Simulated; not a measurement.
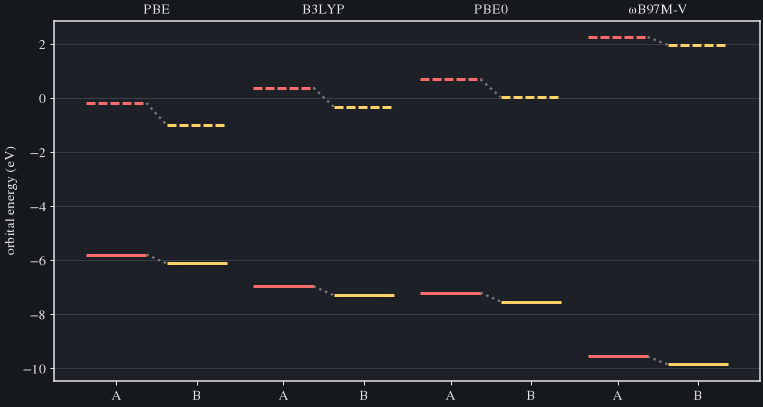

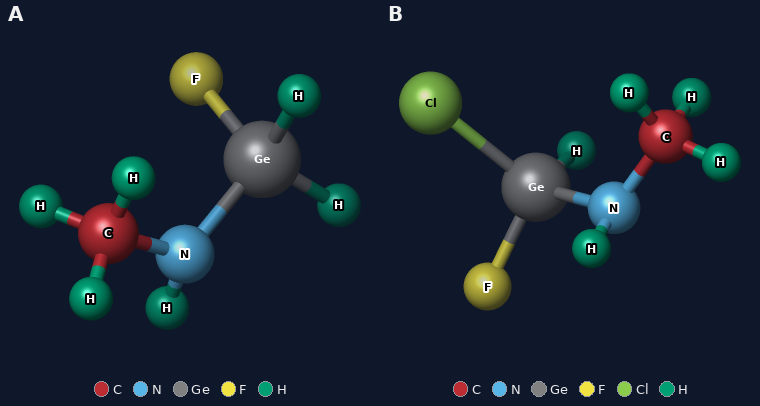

One change: A, CH₆FGeN (SMILES C[NH][GeH2][F]), becomes B, CH₅ClFGeN (SMILES C[NH][Ge@@H]([F])[Cl]). H on Ge is replaced by Cl. HOMO (solid) and LUMO (dashed) computed in def2-TZVPP at PBE0-D4/def2-TZVP geometries, both minima by their frequencies, gas phase. Empty levels above zero depend strongly on the basis.

Question: What does the change do to HOMO and LUMO?

Answer: PBE: the HOMO falls by 0.32 eV, the LUMO falls by 0.81 eV, and the separation goes from 5.61 to 5.12 eV. B3LYP: the HOMO falls by 0.33 eV, the LUMO falls by 0.70 eV, and the separation goes from 7.35 to 6.97 eV. PBE0: the HOMO falls by 0.33 eV, the LUMO falls by 0.65 eV, and the separation goes from 7.88 to 7.56 eV. ωB97M-V: the HOMO falls by 0.29 eV, the LUMO falls by 0.29 eV, and the separation goes from 11.81 to 11.82 eV.

Question: Do the functionals agree on the effect?

Answer: They agree on the direction for both levels; the HOMO shift lies between −0.33 and −0.29 eV and the LUMO shift between −0.81 and −0.29 eV, while the separations themselves differ by up to 6.7 eV between functionals.

Caveats: one conformer of each flexible molecule.
